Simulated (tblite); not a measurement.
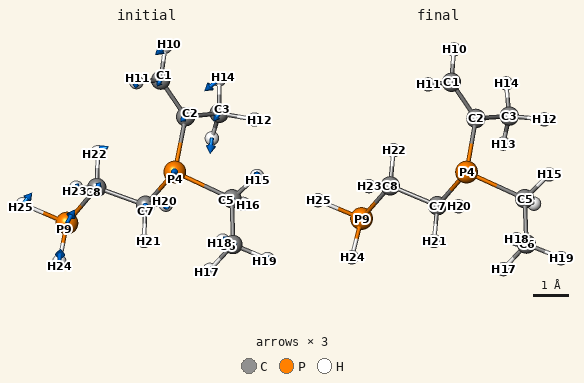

The structure of C7H16P2 before (left) and after (right) a relaxation, at one scale. The blue arrows give the displacements, magnified 3 times.

Style: ball-and-stick. Shown at a tilt.

The calculation used GFN2-xTB geometry optimisation, gas phase (tblite). 

Q: What changed between the two?

A: The energy falls by 11.4 kJ/mol in 84 geometry steps. H14 moves most after the best rigid fit: 0.19 Å. Largest moves by element: H 0.19 Å, P 0.17 Å, C 0.10 Å. Near-neighbour distances that change, for instance: C1–C2 1.356 → 1.327 Å, P4–C5 1.839 → 1.866 Å, C2–P4 1.866 → 1.843 Å, P4–C7 1.854 → 1.871 Å. Bond angles that change, for instance: H24–P9–H25 95.5° → 92.0°, P4–C5–H15 109.6° → 106.8°, C2–P4–C7 100.8° → 98.2°.

Time and hardware: the GFN2-xTB geometry optimisation behind this (25 atoms in its input) took 0.74 s (wall time) on one thread of Arm Neoverse V2, with a peak memory of 0.18 GiB. The host was shared, so the time is rough.
